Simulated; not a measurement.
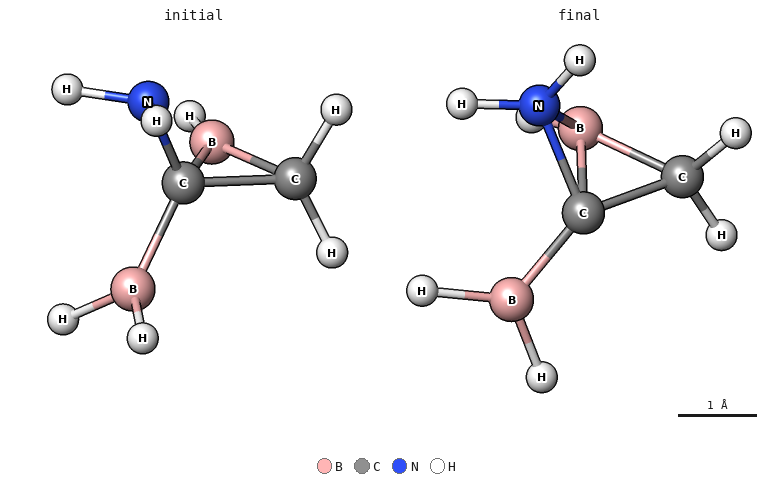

The structure of C2H7B2N before (left) and after (right) a relaxation, at one scale.

Style: ball-and-stick. Shown from a free direction.

The run was meant to prepare an end point of a later path (torsion) calculation, from a guessed geometry; whether the relaxed structure still is that end point isn't judged here.

All numbers below come from RKS B3LYP-D4/6-31G* in the program. (no spin polarisation; force threshold 0.015 eV/Å; at most 40 steps)

> Describe what moved and what it gained.

The largest move after the best rigid fit is that of an H atom, 1.68 Å. Largest moves by element: H 1.68 Å, B 0.72 Å, C 0.54 Å, N 0.32 Å. Near-neighbour distances that change, for instance: B–N 2.605 → 1.569 Å, B–C 1.685 → 1.560 Å, C–N 1.438 → 1.520 Å, B–H 1.113 → 1.184 Å. New bonds form: B–N (2.61 → 1.57 Å). Among the angles between lasting bonds that change: N–C–B 113.4° → 59.5°, N–C–C 114.6° → 95.8°, C–B–H 152.3° → 135.7°. The energy falls by 234.7 kJ/mol in 27 accepted moves (28 points after the start). The largest force component goes from 5.1 to 0.013 eV/Å. The line search rejected the trial step at point 22 of the run, counted from 0. Cost: 3.6 min on 1 thread of Intel(R) Xeon(R) Platinum 8488C (Sapphire Rapids), on a shared host, peak memory 0.19 GiB.
